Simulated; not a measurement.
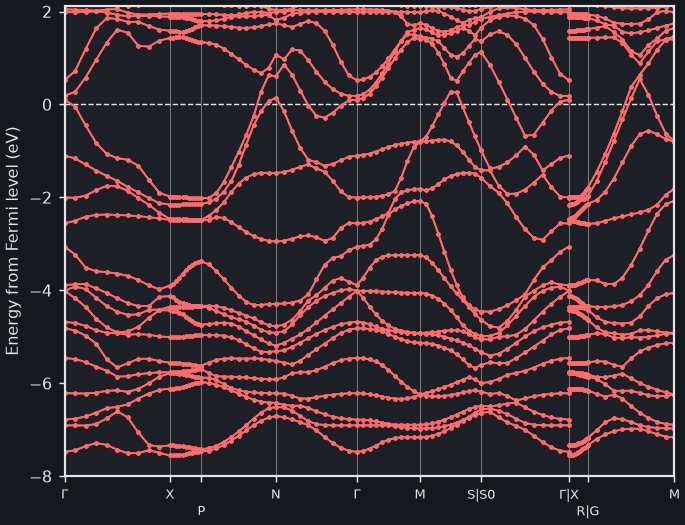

Band structure. Energies are counted from the Fermi level.

What lattice type does the k path imply?

A body-centred tetragonal lattice: the path Γ–X–P–N–Γ–M–S|S0–Γ|X–R|G–M runs through the special points of its Brillouin zone.

System: LaSi2Au2, space group I4/mmm (No. 139), 5 atoms in the cell, ThCr2Si2 type.

Space group I4/mmm (No. 139). a = 4.328 Å, b = 4.328 Å, c = 10.223 Å, α = 90.00°, β = 90.00°, γ = 90.00°
```csv
atom,site,symmetry,x,y,z
La,2a,4/mmm,0.0000,0.0000,0.0000
Au,4d,-4m2,0.0000,0.5000,0.2500
Si,4e,4mm,0.0000,0.0000,0.3844
```

Method: DFT PBEsol, spin-orbit coupling, plane waves, PAW, 8×8×8 k mesh, 420 eV cutoff, Gaussian smearing of 0.05 eV.

Is there a gap at the Fermi level?

A metal: 4 spinor bands cross the Fermi level along this path (the two partners of a degenerate pair count as two).

Which levels at P lie nearest to the Fermi level?

At P the nearest levels lie 2.02 eV below and 1.34 eV above the Fermi level.

The PBEsol single point with spin-orbit coupling behind this (5 atoms in its input) took 96 s of wall time on 8 threads of Arm Neoverse V1, with a peak memory of 2 GiB. The host was shared with other jobs. The program was a development build.
